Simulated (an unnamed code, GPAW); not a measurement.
# Polarising 1T-BiTeI monolayer with a field along the normal

The dipole of the cell at several fields, atoms fixed. What does the strongest field give, and what length does the slope stand for?

Set-up. GPAW 26.7.0, plane waves (400 eV), PAW setups, PBE, 9×9 mesh, a dipole layer in the vacuum; geometry relaxed without an applied field with the unnamed code. The cell's area is 16.92 Å², and e/ε0 = 180.95 V Å.

The runs, one held back:

```tsv
field (V/Å)	dipole (e Å)
−0.2	−0.0785
−0.1	−0.0221
−0.05	0.0061
0.05	0.0625
0.1	0.0906
0.2	0.1469
0.3	?
```

To predict: What is the dipole at 0.3 V/Å?

Worked answer. A line through the 6 points has the slope α = 0.564 e Å per V/Å and the intercept p₀ = 0.0343 e Å (r.m.s. residual 4.3e−05). At 0.3 V/Å it gives p = 0.0343 + 0.564 × 0.3 = 0.2033 e Å; the run gives 0.2032 e Å, so the response stays linear to 0.1 % of the induced part. Dividing by ε0 and the area: α/(ε0 A) = 0.564 × 180.95 / 16.92 = 6.03 Å, against 3.77 Å between the outer nuclei. For a gapped layer this length is t(1 − 1/ε), so it fixes ε only once a thickness t is chosen.

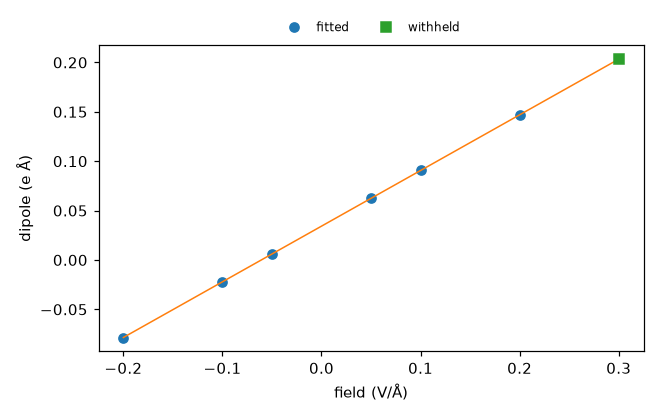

The line and the withheld run.

**Limits.** This is the electronic response alone; ions that move would add to it in polar layers. No run was spin-polarised, so magnetic states weren't tested. Spin-orbit coupling is left out, which matters for the heavier atoms here.

Measured cost of this study's runs, whether or not they are used above (PBE, BiTeI, 3 atoms), on shared hosts:

| program | run | k-mesh | cutoff | hardware | runs | wall time |
| --- | --- | --- | --- | --- | --- | --- |
| unnamed code | cell relaxation | 9×9×1 | 420 eV | 4 threads of Intel Xeon 6975P-C (Granite Rapids) | 1 | 14 s |

[Logs are printed without paths, hosts, clocks, repeated set-up lines and the standing remarks that a program may print on its own settings, such as how far it seeks lower states.]
